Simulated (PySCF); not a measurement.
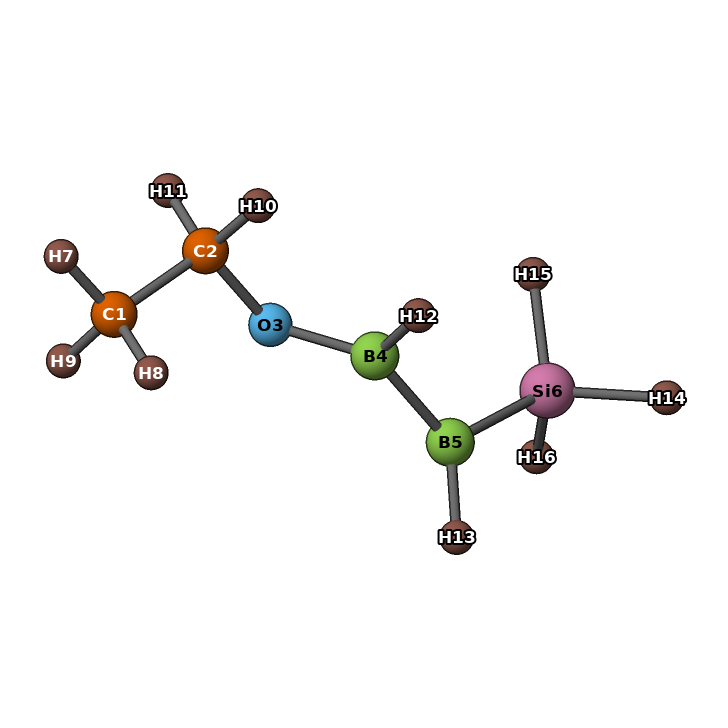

The questions are on Hirshfeld charges. The computed structure is the end point of a GFN2-xTB optimisation. No frequency run is at hand to confirm it as a minimum. Level of theory: PBE0/pcSseg-1, gas phase (PySCF 2.14.0).

Question: Which atom carries the highest charge (most positive or least negative)?

Answer: Si6 (0.23 e).

Question: And the lowest?

Answer: O3 (−0.15 e).

List the Hirshfeld charges.

| atom | value (e) |
| --- | --- |
| C1 | −0.12 |
| C2 | 0.02 |
| O3 | −0.15 |
| B4 | 0.11 |
| B5 | 0.04 |
| Si6 | 0.23 |
| H7 | 0.05 |
| H8 | 0.04 |
| H9 | 0.04 |
| H10 | 0.04 |
| H11 | 0.05 |
| H12 | −0.07 |
| H13 | −0.05 |
| H14 | −0.07 |
| H15 | −0.09 |
| H16 | −0.08 |

The geometry is semi-empirical. Around B, Si such bond lengths and angles can be off by a tenth of an ångström or more and by several degrees, and values that hang on the shape move with them.

The PBE0/pcSseg-1 NMR shielding run behind this (16 atoms in its input) took 32 s (wall time) on one thread of Arm Neoverse N1, with a peak memory of 0.72 GiB. The host was shared, so the time is rough.
